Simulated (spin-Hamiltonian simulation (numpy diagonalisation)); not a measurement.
# Simulated EPR of trapped hydrogen

A spin Hamiltonian for a trapped hydrogen atom, solved numerically at 9.4 GHz and averaged over a powder, gives this EPR spectrum. It is a simulation with set parameters, not a fit to a sample.

Parameters: spin S = 1/2; g = 2.0018; A(¹H) = 1389 MHz; one neighbouring Al atom with an isotropic coupling of 7.73 MHz and a dipolar one of 0.720 MHz to ²⁷Al; line width 0.8 mT from peak to peak.

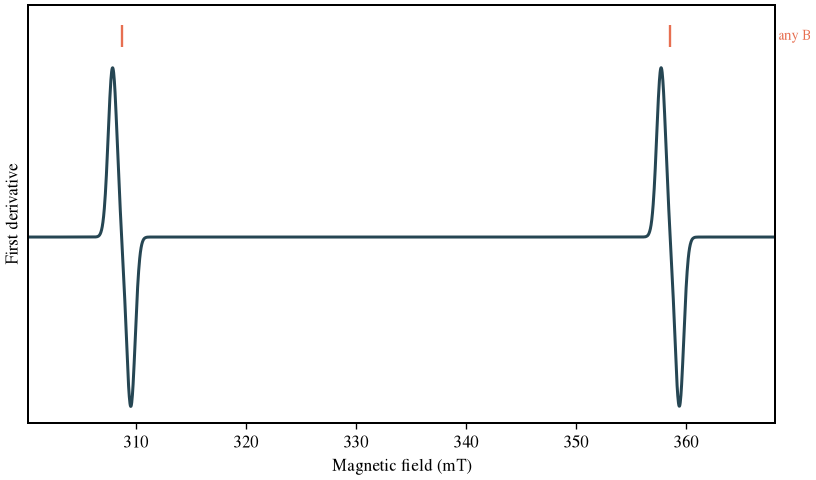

The marks above the curve show the computed positions, which hardly depend on the direction of the field, the nucleus included.

## Questions

1. How many lines are there, and what does that say of the nucleus?
2. How does the spacing give the size of the hyperfine constant?

## Answers

1. Two, so 2I + 1 = 2 and I = 1/2, as for ¹H.
2. The outermost centres lie at 308.7 and 358.6 mT, 49.85 mT a step, so A = g μ_B ΔB / h = 1397 MHz in size. The value put in is 1389 MHz; the formula is exact only for couplings that are small beside the microwave quantum.
